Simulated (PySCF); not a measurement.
Atomic calculation, with input and output: Br²⁺

System: Br²⁺, configuration 1s2 2s2 2p6 3s2 3p6 3d10 4s1 4p4, multiplicity 4.
Method: unrestricted PW91, aug-cc-pwCVTZ-PP with ECP10, scalar-relativistic core potential (PySCF).

**The input**
```python
from pyscf import gto, scf, dft, mp, cc
mol = gto.M(atom="Br 0 0 0", charge=2, spin=3, symmetry="D2h",
            basis="aug-cc-pwCVTZ-PP",
            ecp="aug-cc-pwCVTZ-PP")
mf = dft.UKS(mol, xc="PW91,PW91")
mf.irrep_nelec = {'Ag': (4, 3), 'B1g': (1, 1), 'B2g': (1, 1), 'B3g': (1, 1), 'B1u': (2, 1), 'B2u': (2, 2), 'B3u': (2, 1)}
mf.kernel()
```

The script is an equivalent of what the driver set up; the driver started from orbitals of its own, so the log can be shorter than this script's would be, and it computed the properties (radii, ⟨L²⟩, response) afterwards. It held the occupations shell by shell, which the script's counts by irreducible representation don't always enforce.

**The program's output (extracts)**
```
damping factor = 0
level_shift factor = 0
DIIS = <class 'pyscf.scf.diis.CDIIS'>
diis_start_cycle = 1
diis_space = 10
diis_damp = 0
SCF conv_tol = 1e-09
SCF conv_tol_grad = None
number electrons alpha = 13  beta = 10
XC functionals = PW91,PW91
    J. P. Perdew. In P. Ziesche and H. Eschrig, editors, Proceedings of the 75. WE-Heraeus-Seminar and 21st Annual International Symposium on Electronic Structure of Solids, 11. Berlin, 1991. Akademie Verlag.
    J. P. Perdew, J. A. Chevary, S. H. Vosko, K. A. Jackson, M. R. Pederson, D. J. Singh, and C. Fiolhais.,  Phys. Rev. B 46, 6671 (1992)
    J. P. Perdew, J. A. Chevary, S. H. Vosko, K. A. Jackson, M. R. Pederson, D. J. Singh, and C. Fiolhais.,  Phys. Rev. B 48, 4978 (1993)
    J. P. Perdew. In P. Ziesche and H. Eschrig, editors, Proceedings of the 75. WE-Heraeus-Seminar and 21st Annual International Symposium on Electronic Structure of Solids, 11. Berlin, 1991. Akademie Verlag.
    J. P. Perdew, J. A. Chevary, S. H. Vosko, K. A. Jackson, M. R. Pederson, D. J. Singh, and C. Fiolhais.,  Phys. Rev. B 46, 6671 (1992)
    J. P. Perdew, J. A. Chevary, S. H. Vosko, K. A. Jackson, M. R. Pederson, D. J. Singh, and C. Fiolhais.,  Phys. Rev. B 48, 4978 (1993)
cycle= 1 E= -415.247565594375  delta_E= -0.0292  |g|= 0.05  |ddm|= 0.524
cycle= 2 E= -415.247667682887  delta_E= -0.000102  |g|= 0.0252  |ddm|= 0.0604
cycle= 3 E= -415.247701598468  delta_E= -3.39e-05  |g|= 0.00888  |ddm|= 0.0112
cycle= 4 E= -415.247707364661  delta_E= -5.77e-06  |g|= 0.000174  |ddm|= 0.00336
cycle= 5 E= -415.24770737148  delta_E= -6.82e-09  |g|= 2.24e-05  |ddm|= 0.000299
cycle= 6 E= -415.247707371656  delta_E= -1.76e-10  |g|= 4.22e-06  |ddm|= 4.45e-05
converged SCF energy = -415.247707371656  <S^2> = 3.7520399  2S+1 = 4.0010198
```

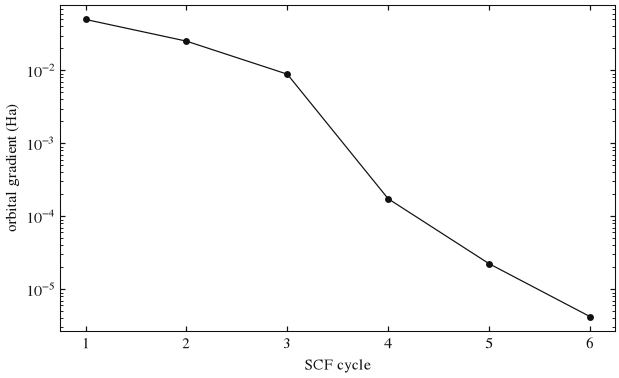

*Convergence: orbital gradient against the SCF cycle.*

The residual falls at every step. It goes from 0.050 to 4.2×10⁻⁶ in 6 steps.

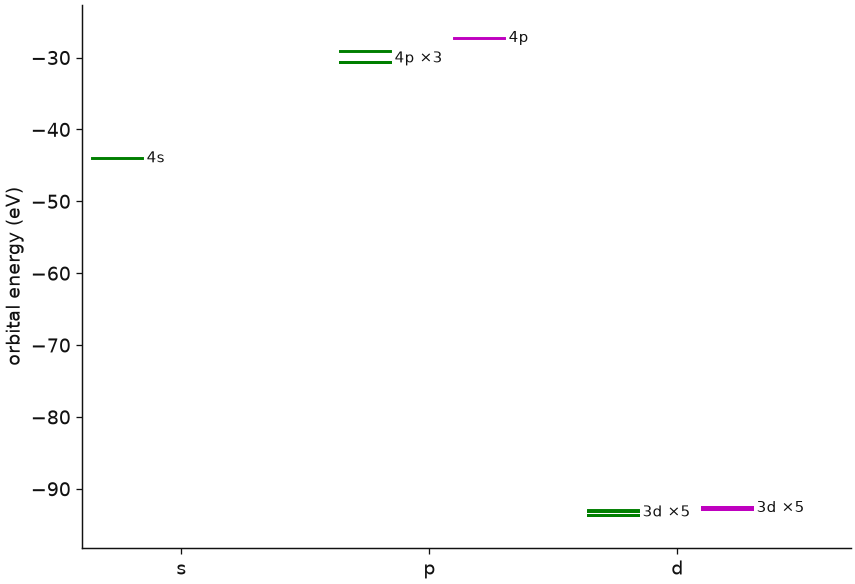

*Orbital energies of the mean field, from the top down to −93.6 eV, by angular momentum, α spin at the left of each column and β at the right; ×n counts the orbitals under one label. Empty levels that the record names by l alone aren't drawn.*

The highest filled orbital is 4p β at −27.3 eV, the lowest empty one s β at −40.7 eV.

**Summary**

- outcome: converged
- total energy (valence electrons, under a core potential): −415.247707 hartree
- ⟨S²⟩: 3.752
- ⟨L²⟩: 2.01
- SCF iterations: 6
- hardware: 1 CPU thread, shared host
- CPU time: 1.7 s (integrals apart)

**Notes**

The driver held the occupations shell by shell, and empty s levels lie below the filled 4p. This is not the ground configuration of the species.
